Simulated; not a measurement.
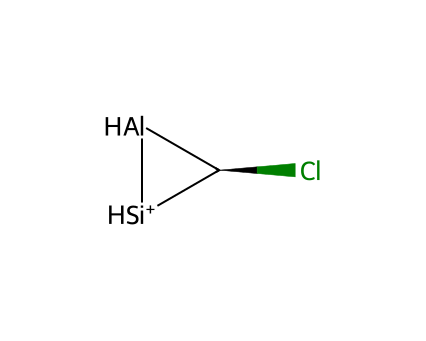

(Drawn from a calculation with the program.)

The species has charge +1 and is a spin singlet.

### Give its SMILES.

Cl[C@@H]1[AlH][SiH+]1

### Give the formula, hydrogens included.

CH3AlClSi, charge +1.

### An optimisation with PBE0-D4/def2-TZVP gave a structure of which point group?

C1.

Cost: the PBE0-D4/def2-TZVP relaxation behind this (7 atoms in its input) took 48 s (wall time) on 2 threads of Arm Neoverse V2. The host was shared, and the program was a development build.
